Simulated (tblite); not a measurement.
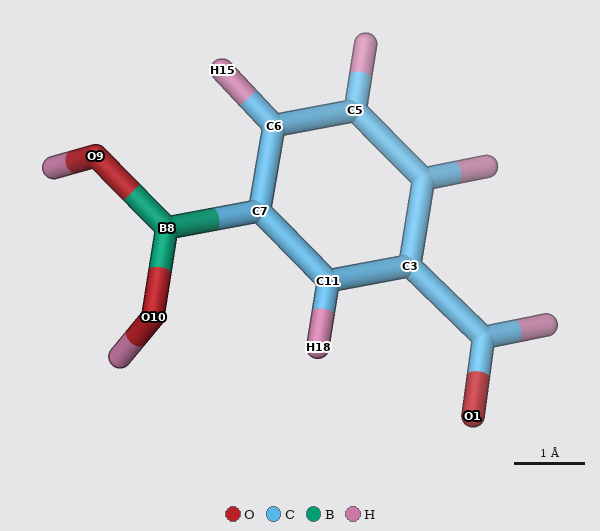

Fig. 1: The input geometry (stick view, seen at a tilt; atoms are numbered from 1 in the order of the input). Bond lengths as drawn: B–C 1.58 Å, B–O 1.46 to 1.47 Å, C–C 1.39 to 1.48 Å, C–H 1.08 to 1.09 Å, C–O 1.27 Å and H–O 0.99 to 1.00 Å.

# Geometry relaxation of C$_{7}$H$_{7}$BO$_{3}$

The run: geometry relaxation of C$_{7}$H$_{7}$BO$_{3}$. Method and program: GFN2-xTB geometry optimisation, gas phase (tblite 0.8.0).

Input
```
{"job": {"xc": "GFN2-xTB", "basis": "xTB", "kind": "relax"}, "charge": 0, "multiplicity": 1}
O     -2.418700    -2.632200    -0.427700
C     -2.660500    -1.425200    -0.127100
C     -1.558100    -0.439500    -0.060700
C     -1.860500     0.898500     0.276200
C     -0.843100     1.844200     0.348100
C      0.471000     1.486100     0.046800
C      0.787400     0.166900    -0.305300
B      2.280600    -0.237100    -0.625000
O      3.345200     0.754300    -0.578000
O      2.595800    -1.618100    -0.998800
C     -0.242000    -0.796900    -0.358600
H     -3.674900    -1.135800     0.113400
H     -2.881000     1.189500     0.524000
H     -1.071300     2.867100     0.608000
H      1.245400     2.253100     0.101600
H      3.674400     0.719600     0.363800
H      2.809500    -2.064100    -0.142700
H     -0.007900    -1.824100    -0.626800
```

The first line tells a small driver script what to run in tblite; the rest is the geometry in Å.

Command:
```bash
OMP_NUM_THREADS=1 python <driver script> task.json out
```

Log
```
step      E/eV     max force
  0    -870.20741    4.417
  1    -870.49028    4.511
  2    -870.67068    0.998
  3    -870.71280    0.695
  4    -870.74345    0.650
  5    -870.77370    0.515
  6    -870.79940    0.485
  7    -870.84164    0.819
  8    -870.90022    0.976
  9    -870.96800    0.919
 10    -871.07598    0.848
 11    -871.14874    1.283
 12    -871.18599    1.795
 13    -871.29843    1.107
 14    -871.35456    0.659
 15    -871.41844    0.924
 16    -871.47892    0.862
 17    -871.54233    0.639
 18    -871.58724    0.739
 19    -871.61611    0.526
 20    -871.64756    0.405
 21    -871.67315    0.296
 22    -871.68214    0.325
 23    -871.69765    0.263
 24    -871.70637    0.236
 25    -871.71281    0.197
 26    -871.71727    0.184
 27    -871.72206    0.199
 28    -871.72584    0.133
 29    -871.72821    0.091
 30    -871.72962    0.094
 31    -871.73093    0.101
 32    -871.73246    0.100
 33    -871.73416    0.113
 34    -871.73596    0.131
 35    -871.73820    0.141
 36    -871.74142    0.152
 37    -871.74554    0.152
 38    -871.74945    0.171
 39    -871.75253    0.142
 40    -871.75528    0.153
 41    -871.75773    0.155
 42    -871.75987    0.130
 43    -871.76139    0.122
 44    -871.76244    0.073
 45    -871.76313    0.066
 46    -871.76364    0.046
 47    -871.76403    0.058
 48    -871.76443    0.056
 49    -871.76485    0.060
 50    -871.76521    0.044
 51    -871.76541    0.029
 52    -871.76541    0.029
 53    -871.76548    0.026
 54    -871.76569    0.031
 55    -871.76576    0.031
 56    -871.76593    0.036
 57    -871.76602    0.031
 58    -871.76611    0.026
 59    -871.76619    0.025
 60    -871.76629    0.032
 61    -871.76644    0.035
 62    -871.76659    0.025
 63    -871.76668    0.027
 64    -871.76674    0.026
 65    -871.76679    0.022
 66    -871.76686    0.020
 67    -871.76692    0.017
 68    -871.76698    0.022
 69    -871.76703    0.025
 70    -871.76710    0.026
 71    -871.76717    0.022
 72    -871.76723    0.020
 73    -871.76728    0.021
 74    -871.76735    0.025
 75    -871.76743    0.030
 76    -871.76751    0.025
 77    -871.76756    0.013
 78    -871.76759    0.016
 79    -871.76761    0.015
 80    -871.76763    0.011
 81    -871.76765    0.009
 82    -871.76767    0.009
 83    -871.76769    0.012
 84    -871.76770    0.010
 85    -871.76771    0.007
 86    -871.76771    0.004
 87    -871.76772    0.005
 88    -871.76772    0.005
 89    -871.76772    0.004
```

Trajectory as extended XYZ (Å, eV, eV/Å), 12 frames, from step=0 to step=89
```
18
Properties=species:S:1:pos:R:3:forces:R:3 step=0 energy=-870.20741
O    -2.4187   -2.6322   -0.4277   -0.9580   3.4420   0.8630
C    -2.6605   -1.4252   -0.1271    2.0990  -3.7650  -0.9640
C    -1.5581   -0.4395   -0.0607   -0.7630   0.4880   0.0360
C    -1.8605    0.8985    0.2762    0.3530  -0.0890   0.1410
C    -0.8431    1.8442    0.3481   -0.0110  -0.3930  -0.2320
C     0.4710    1.4861    0.0468   -0.3930   0.0780   0.1440
C     0.7874    0.1669   -0.3053    0.0130  -0.2560  -0.1490
B     2.2806   -0.2371   -0.6250    1.3910  -0.5710  -0.7530
O     3.3452    0.7543   -0.5780   -1.0710  -1.6500   1.8750
O     2.5958   -1.6181   -0.9988   -0.1680   1.6220   2.1410
C    -0.2420   -0.7969   -0.3586    0.1810   0.4520   0.1160
H    -3.6749   -1.1358    0.1134   -0.2500   0.3660   0.0640
H    -2.8810    1.1895    0.5240    0.2640  -0.1610  -0.1420
H    -1.0713    2.8671    0.6080   -0.0250  -0.0180   0.0290
H     1.2454    2.2531    0.1016   -0.1600  -0.3990  -0.0980
H     3.6744    0.7196    0.3638   -0.2430   0.2960  -1.7070
H     2.8095   -2.0641   -0.1427   -0.1610   0.2840  -1.4050
H    -0.0079   -1.8241   -0.6268   -0.0970   0.2750   0.0430
18
Properties=species:S:1:pos:R:3:forces:R:3 step=8 energy=-870.90022
O    -2.4261   -2.6197   -0.4202    0.0750   0.0440   0.0370
C    -2.5729   -1.4609   -0.1281   -0.5790   0.0410   0.0860
C    -1.5597   -0.4276   -0.0528    0.0060  -0.0030  -0.0710
C    -1.8660    0.8821    0.2928   -0.1980   0.1430  -0.0130
C    -0.8616    1.8245    0.3426   -0.1650   0.2380   0.0330
C     0.4313    1.4838    0.0218    0.0490  -0.0060  -0.1720
C     0.7346    0.1971   -0.3961    0.5860  -0.1220   0.0750
B     2.2284   -0.2478   -0.5456    0.9240  -0.2290  -0.2140
O     3.2013    0.7099   -0.4360   -0.2030   0.2540   0.6390
O     2.5071   -1.5500   -0.8419   -0.3500  -0.2850   0.5880
C    -0.2606   -0.7524   -0.3797    0.0630  -0.1880  -0.1650
H    -3.5658   -1.0360    0.1100   -0.3560  -0.2210   0.0260
H    -2.8855    1.1609    0.5049   -0.1060   0.0060   0.0930
H    -1.0788    2.8373    0.6156   -0.1640   0.2970   0.1510
H     1.2420    2.1833    0.0669    0.0580   0.3420   0.0060
H     3.8405    0.7849    0.2746    0.0220  -0.3860  -0.5060
H     2.9235   -2.1969   -0.2675    0.2100   0.4950  -0.4040
H    -0.0406   -1.7661   -0.6305    0.1260  -0.4200  -0.1890
18
Properties=species:S:1:pos:R:3:forces:R:3 step=16 energy=-871.47892
O    -2.4509   -2.5934   -0.3861    0.1410  -0.2400  -0.0540
C    -2.6061   -1.4295   -0.1223   -0.4280  -0.0670  -0.0270
C    -1.5646   -0.4079   -0.1045   -0.2320  -0.1540   0.0320
C    -1.8706    0.8944    0.2756   -0.3050  -0.0280  -0.0630
C    -0.8778    1.8478    0.3095   -0.2050   0.0710   0.1460
C     0.4119    1.4917   -0.0252   -0.0950   0.1780  -0.0340
C     0.7376    0.1961   -0.4100    0.1200   0.0740   0.0920
B     2.2338   -0.2534   -0.4731    0.6590  -0.2880   0.4760
O     3.1153    0.7333   -0.1576    0.1070  -0.1340  -0.0900
O     2.3896   -1.5964   -0.5796    0.1960   0.0610  -0.0650
C    -0.2601   -0.7572   -0.4306   -0.3290   0.0240  -0.0740
H    -3.6303   -1.0643    0.1233    0.1360   0.1400   0.0370
H    -2.8947    1.1339    0.5321    0.0560   0.0590   0.0400
H    -1.1120    2.8464    0.6435    0.0490   0.0980  -0.0700
H     1.1921    2.2233    0.0269    0.2440   0.1820  -0.0170
H     4.0482    0.6608    0.0606   -0.2140  -0.4410  -0.2360
H     3.1720   -2.1426   -0.4609    0.0590   0.5780  -0.0490
H    -0.0420   -1.7767   -0.6908    0.0410  -0.1150  -0.0430
18
Properties=species:S:1:pos:R:3:forces:R:3 step=24 energy=-871.70637
O    -2.4851   -2.6244   -0.3842    0.0720   0.2250   0.0060
C    -2.6501   -1.4543   -0.1418   -0.0710   0.1190  -0.0380
C    -1.6186   -0.4034   -0.1415   -0.0770  -0.0290   0.1630
C    -1.9183    0.9027    0.2649    0.0400  -0.0390  -0.0910
C    -0.9145    1.8573    0.2914   -0.1540  -0.0260   0.0610
C     0.3900    1.5112   -0.0136    0.0190  -0.0050   0.1070
C     0.7300    0.1938   -0.3167   -0.0730  -0.0150  -0.0780
B     2.2313   -0.2690   -0.3546    0.0740   0.0040  -0.1210
O     3.1813    0.6690   -0.1249    0.1080  -0.0090   0.0090
O     2.4708   -1.5855   -0.5416    0.1200  -0.0570  -0.0070
C    -0.2970   -0.7348   -0.4326   -0.0020  -0.0650   0.1260
H    -3.6592   -1.0719    0.1302    0.0420  -0.0210  -0.0110
H    -2.9272    1.1649    0.5649    0.0960  -0.0610  -0.0870
H    -1.1355    2.8675    0.6052   -0.0650   0.0120  -0.0840
H     1.1797    2.2470    0.0177   -0.0450   0.0130   0.0770
H     4.0957    0.3851   -0.0800   -0.0310  -0.0240  -0.0320
H     3.3763   -1.8984   -0.5076   -0.0240   0.0490  -0.0140
H    -0.0584   -1.7503   -0.7041   -0.0290  -0.0720   0.0120
18
Properties=species:S:1:pos:R:3:forces:R:3 step=32 energy=-871.73246
O    -2.4783   -2.5974   -0.4074   -0.0760   0.0450   0.0260
C    -2.6553   -1.4366   -0.1344   -0.0200   0.0100  -0.0660
C    -1.6140   -0.4050   -0.1005   -0.0350  -0.0320   0.0160
C    -1.9245    0.9047    0.2668   -0.0120  -0.0440  -0.0410
C    -0.9256    1.8584    0.3002   -0.0560  -0.0130  -0.0310
C     0.3829    1.5014    0.0178    0.0080   0.0010   0.0390
C     0.7291    0.1867   -0.3048    0.0000  -0.0060   0.0530
B     2.2389   -0.2674   -0.3786    0.0320  -0.0080   0.0000
O     3.2022    0.6588   -0.1479    0.0740   0.0160   0.0180
O     2.5019   -1.5810   -0.5668    0.0510  -0.0540   0.0040
C    -0.2956   -0.7489   -0.3949   -0.0100  -0.0010   0.0430
H    -3.6690   -1.0544    0.1209    0.0620  -0.0600  -0.0080
H    -2.9443    1.1591    0.5241    0.0350   0.0180  -0.0270
H    -1.1691    2.8772    0.5634    0.0410   0.0210  -0.0040
H     1.1651    2.2429    0.0640    0.0290   0.0070   0.0260
H     4.1067    0.3409   -0.1026   -0.0620   0.0500  -0.0480
H     3.4173   -1.8640   -0.5124   -0.0780   0.0270  -0.0560
H    -0.0772   -1.7689   -0.6757    0.0200   0.0230   0.0560
18
Properties=species:S:1:pos:R:3:forces:R:3 step=40 energy=-871.75528
O    -2.5417   -2.5973   -0.4548    0.0610   0.1380   0.0250
C    -2.6785   -1.4384   -0.1523    0.0220   0.0760   0.0560
C    -1.6157   -0.4238   -0.0681   -0.0300   0.0300  -0.0710
C    -1.9359    0.9045    0.2254    0.0120  -0.0280   0.0330
C    -0.9326    1.8538    0.2867   -0.0220  -0.0080   0.0160
C     0.3889    1.4881    0.0885    0.0110  -0.0260  -0.0210
C     0.7423    0.1708   -0.2096   -0.0390  -0.0630   0.0880
B     2.2544   -0.2711   -0.3510    0.0030  -0.0110   0.0650
O     3.2160    0.6669   -0.1641    0.0170   0.0270  -0.0150
O     2.5144   -1.5776   -0.5889    0.0290  -0.0090  -0.0200
C    -0.2828   -0.7671   -0.2939   -0.0520  -0.0510  -0.0570
H    -3.6838   -1.0341    0.1039    0.0550  -0.0340  -0.0370
H    -2.9663    1.1775    0.4138    0.0420   0.0120  -0.0450
H    -1.1657    2.8876    0.4978   -0.0690  -0.0260   0.0290
H     1.1681    2.2299    0.1722    0.0280  -0.0040  -0.0360
H     4.1309    0.3828   -0.2062   -0.0560  -0.0050  -0.0220
H     3.4316   -1.8546   -0.6281   -0.0490   0.0320  -0.0170
H    -0.0524   -1.7914   -0.5403    0.0370  -0.0490   0.0270
18
Properties=species:S:1:pos:R:3:forces:R:3 step=48 energy=-871.76443
O    -2.5396   -2.5822   -0.4655    0.0030   0.0190   0.0000
C    -2.6805   -1.4246   -0.1625    0.0130  -0.0160   0.0450
C    -1.6138   -0.4218   -0.0714   -0.0260  -0.0050  -0.0130
C    -1.9346    0.9069    0.2081   -0.0030   0.0000  -0.0160
C    -0.9322    1.8531    0.2870   -0.0010  -0.0080   0.0210
C     0.3901    1.4762    0.1186    0.0160   0.0100  -0.0100
C     0.7435    0.1528   -0.1520   -0.0240  -0.0170  -0.0010
B     2.2551   -0.2766   -0.3177   -0.0070   0.0010  -0.0290
O     3.2107    0.6741   -0.1696    0.0240  -0.0010   0.0130
O     2.5169   -1.5743   -0.5957    0.0240  -0.0210   0.0110
C    -0.2799   -0.7834   -0.2579   -0.0290  -0.0110   0.0250
H    -3.6851   -1.0218    0.0928    0.0280  -0.0200  -0.0440
H    -2.9677    1.1894    0.3559   -0.0020  -0.0040  -0.0110
H    -1.1824    2.8844    0.4874    0.0250   0.0170   0.0160
H     1.1761    2.2107    0.1964    0.0230   0.0300   0.0000
H     4.1244    0.3988   -0.2602   -0.0280   0.0040  -0.0080
H     3.4327   -1.8417   -0.6868   -0.0220   0.0250  -0.0020
H    -0.0423   -1.8136   -0.4758   -0.0150  -0.0010   0.0030
18
Properties=species:S:1:pos:R:3:forces:R:3 step=56 energy=-871.76593
O    -2.5327   -2.5833   -0.4630    0.0040   0.0090   0.0080
C    -2.6799   -1.4253   -0.1635    0.0060  -0.0330   0.0130
C    -1.6168   -0.4210   -0.0667   -0.0050   0.0080  -0.0280
C    -1.9363    0.9101    0.2032    0.0110   0.0090   0.0100
C    -0.9305    1.8528    0.2899    0.0030   0.0020   0.0100
C     0.3916    1.4741    0.1240    0.0060   0.0010  -0.0040
C     0.7412    0.1491   -0.1437    0.0110  -0.0050  -0.0060
B     2.2526   -0.2782   -0.3163    0.0060  -0.0040  -0.0100
O     3.2081    0.6736   -0.1706    0.0020   0.0040  -0.0010
O     2.5186   -1.5747   -0.5960    0.0050  -0.0080  -0.0030
C    -0.2832   -0.7863   -0.2459    0.0070   0.0030   0.0260
H    -3.6875   -1.0254    0.0764   -0.0100  -0.0010  -0.0230
H    -2.9701    1.1962    0.3399    0.0040  -0.0040  -0.0020
H    -1.1727    2.8857    0.4923   -0.0090   0.0100   0.0050
H     1.1785    2.2089    0.2006    0.0040   0.0000   0.0020
H     4.1207    0.4000   -0.2735   -0.0170   0.0010  -0.0010
H     3.4356   -1.8322   -0.6983   -0.0070   0.0050   0.0020
H    -0.0457   -1.8179   -0.4577   -0.0210   0.0010   0.0030
18
Properties=species:S:1:pos:R:3:forces:R:3 step=64 energy=-871.76674
O    -2.5194   -2.5889   -0.4464    0.0090  -0.0030   0.0030
C    -2.6788   -1.4278   -0.1663    0.0020   0.0030   0.0150
C    -1.6201   -0.4177   -0.0652    0.0010   0.0010  -0.0090
C    -1.9360    0.9142    0.2050   -0.0010   0.0000   0.0050
C    -0.9273    1.8540    0.2960   -0.0060  -0.0020  -0.0080
C     0.3938    1.4739    0.1239   -0.0010  -0.0050   0.0080
C     0.7403    0.1481   -0.1455    0.0030  -0.0060   0.0010
B     2.2509   -0.2794   -0.3232    0.0040  -0.0020   0.0130
O     3.2041    0.6747   -0.1767    0.0000   0.0010   0.0000
O     2.5202   -1.5758   -0.6006   -0.0030   0.0000   0.0030
C    -0.2866   -0.7853   -0.2395    0.0040  -0.0010  -0.0050
H    -3.6941   -1.0328    0.0472    0.0010   0.0220  -0.0130
H    -2.9690    1.2033    0.3393   -0.0050  -0.0010   0.0030
H    -1.1675    2.8870    0.5018   -0.0070  -0.0010   0.0040
H     1.1820    2.2077    0.2001   -0.0010  -0.0060  -0.0050
H     4.1173    0.4019   -0.2747   -0.0040   0.0010  -0.0080
H     3.4384   -1.8315   -0.6963   -0.0060   0.0040  -0.0060
H    -0.0568   -1.8191   -0.4479    0.0100  -0.0040  -0.0020
18
Properties=species:S:1:pos:R:3:forces:R:3 step=72 energy=-871.76723
O    -2.5111   -2.5917   -0.4249   -0.0140  -0.0120   0.0030
C    -2.6763   -1.4260   -0.1685   -0.0080  -0.0120  -0.0010
C    -1.6195   -0.4162   -0.0658   -0.0010  -0.0030   0.0030
C    -1.9366    0.9149    0.2059    0.0040   0.0010   0.0070
C    -0.9275    1.8537    0.2993    0.0030   0.0030  -0.0100
C     0.3929    1.4718    0.1251    0.0060   0.0070   0.0180
C     0.7399    0.1458   -0.1419    0.0010   0.0090  -0.0010
B     2.2499   -0.2805   -0.3204    0.0000   0.0020   0.0020
O     3.2017    0.6754   -0.1787    0.0060  -0.0010  -0.0030
O     2.5190   -1.5766   -0.5986    0.0040   0.0010  -0.0010
C    -0.2866   -0.7869   -0.2365    0.0040   0.0020  -0.0060
H    -3.6944   -1.0249    0.0166   -0.0140   0.0060  -0.0050
H    -2.9695    1.2042    0.3414   -0.0020  -0.0070  -0.0020
H    -1.1682    2.8860    0.5087    0.0060  -0.0020  -0.0040
H     1.1832    2.2030    0.1986    0.0000   0.0140   0.0040
H     4.1145    0.4043   -0.2834    0.0030   0.0010  -0.0030
H     3.4371   -1.8294   -0.7013    0.0000  -0.0040  -0.0020
H    -0.0572   -1.8207   -0.4446    0.0030  -0.0060   0.0010
18
Properties=species:S:1:pos:R:3:forces:R:3 step=80 energy=-871.76763
O    -2.5159   -2.5975   -0.4020    0.0000  -0.0020   0.0030
C    -2.6788   -1.4262   -0.1703    0.0010  -0.0020  -0.0100
C    -1.6191   -0.4186   -0.0649    0.0030   0.0040   0.0050
C    -1.9356    0.9128    0.2070    0.0010   0.0050   0.0020
C    -0.9272    1.8525    0.3018    0.0000   0.0010  -0.0030
C     0.3940    1.4722    0.1303   -0.0010   0.0010   0.0050
C     0.7411    0.1461   -0.1369    0.0000   0.0050  -0.0020
B     2.2511   -0.2800   -0.3180   -0.0030   0.0030  -0.0050
O     3.2033    0.6765   -0.1823    0.0030  -0.0020  -0.0050
O     2.5187   -1.5763   -0.5969    0.0030   0.0010  -0.0040
C    -0.2853   -0.7872   -0.2340    0.0060  -0.0020   0.0060
H    -3.6989   -1.0164   -0.0154   -0.0030   0.0070   0.0040
H    -2.9689    1.2007    0.3421   -0.0030   0.0020  -0.0030
H    -1.1672    2.8852    0.5106   -0.0070  -0.0080  -0.0030
H     1.1823    2.2063    0.2030   -0.0030  -0.0060   0.0060
H     4.1157    0.4067   -0.2937    0.0010  -0.0010   0.0010
H     3.4357   -1.8299   -0.7071    0.0010  -0.0010   0.0030
H    -0.0537   -1.8205   -0.4424    0.0020  -0.0060   0.0000
18
Properties=species:S:1:pos:R:3:forces:R:3 step=89 energy=-871.76772
O    -2.5180   -2.5982   -0.3965    0.0000  -0.0010   0.0000
C    -2.6792   -1.4257   -0.1707    0.0010   0.0010  -0.0020
C    -1.6184   -0.4194   -0.0637    0.0020   0.0020   0.0000
C    -1.9358    0.9122    0.2065    0.0000   0.0020   0.0000
C    -0.9280    1.8521    0.3026    0.0020  -0.0010  -0.0010
C     0.3935    1.4720    0.1331    0.0010  -0.0010   0.0020
C     0.7414    0.1464   -0.1357    0.0020   0.0010  -0.0020
B     2.2517   -0.2792   -0.3201   -0.0010   0.0000   0.0040
O     3.2046    0.6769   -0.1860   -0.0010  -0.0010  -0.0010
O     2.5191   -1.5757   -0.5986    0.0000   0.0010   0.0000
C    -0.2843   -0.7879   -0.2320    0.0020   0.0010   0.0010
H    -3.6988   -1.0119   -0.0222   -0.0030  -0.0010   0.0020
H    -2.9694    1.2002    0.3396   -0.0010  -0.0010  -0.0030
H    -1.1701    2.8844    0.5099    0.0020  -0.0030   0.0010
H     1.1819    2.2056    0.2083   -0.0020  -0.0010   0.0020
H     4.1170    0.4061   -0.2962   -0.0020   0.0000  -0.0020
H     3.4361   -1.8303   -0.7067   -0.0010   0.0020  -0.0010
H    -0.0522   -1.8212   -0.4407    0.0000   0.0000   0.0010
```

Key numbers

| quantity | value |
| --- | --- |
| outcome | converged |
| total energy | −871.7677 eV |
| hardware | 1 CPU thread, shared host |
| wall time | 0.65 s |
| peak memory | 0.79 GiB |

Hardware used: one thread of Arm Neoverse V1. The machine was shared with other jobs.
